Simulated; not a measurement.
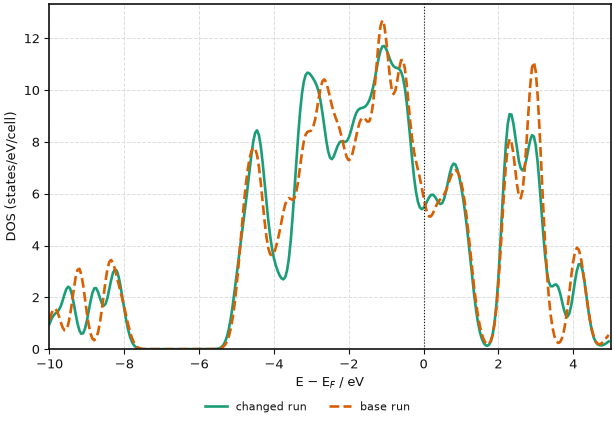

Densities of states of two runs on CSe2I2, space group Ibam, 10 atoms in the cell, each from its own Fermi level, built from the levels of each run's k mesh with Gaussians 0.4 eV wide, which blur the band edges.

Input of the base run:

```
crystal:
  lattice:
    - [0.0, 0.0, 6.347403]
    - [7.266457, 0.0, 0.0]
    - [3.633229, 6.35005, -3.173702]
  atoms:
    - { symbol: I, position: [0.84922, 0.29914, 0.69844] }
    - { symbol: I, position: [0.15078, 0.70086, 0.30156] }
    - { symbol: I, position: [0.65078, 0.99758, 0.30156] }
    - { symbol: I, position: [0.34922, 0.00242, 0.69844] }
    - { symbol: Se, position: [0.59013, 0.58214, 0.18026] }
    - { symbol: Se, position: [0.40987, 0.41786, 0.81974] }
    - { symbol: Se, position: [0.90987, 0.7624, 0.81974] }
    - { symbol: Se, position: [0.09013, 0.2376, 0.18026] }
    - { symbol: C, position: [0.25, 0.5, 0.0] }
    - { symbol: C, position: [0.75, 0.5, 0.0] }
  symmetry: { tolerance: 0.0003 }
kpoints:
  mp_grid: { grid: [3, 3, 3], shift: [0, 0, 0] }
magnetization:
  spin_polarized: false
scf:
  occupations: { method: fermi_dirac, width: 0.1113 }
hamiltonian:
  pseudopotentials: { kind: paw }
  xc: pbe
basis:
  ecutwfc: 420
output:
  forces: true
  stress: true
  eigenvalues: true
```

Run as:
```bash
dft run input.yaml --threads 1 --pin off --max-ram 2560MiB --backend cpu --events-out ev --progress --plain --runs-dir out
```

The second run changes kpoints.mp_grid.grid from [3, 3, 3] to [4, 4, 4].

### What does the change do to the electronic structure?

Both runs have no gap on their mesh. The finer mesh has more levels, so its curve is smoother. The free energy falls by 4.3 meV an atom.

On the base run: The structure was built from a prototype or by substitution, so it need not be a known phase. The atoms aren't at rest in this cell (largest force 2.2 eV/Å), so the relaxed material can differ.

Timing: of two timed runs behind this (inputs of 10 atoms), the shorter took 10 s of wall time and the longer 29 s, on one thread of Arm Neoverse V2. The hosts were shared with other jobs. The program was a development build.
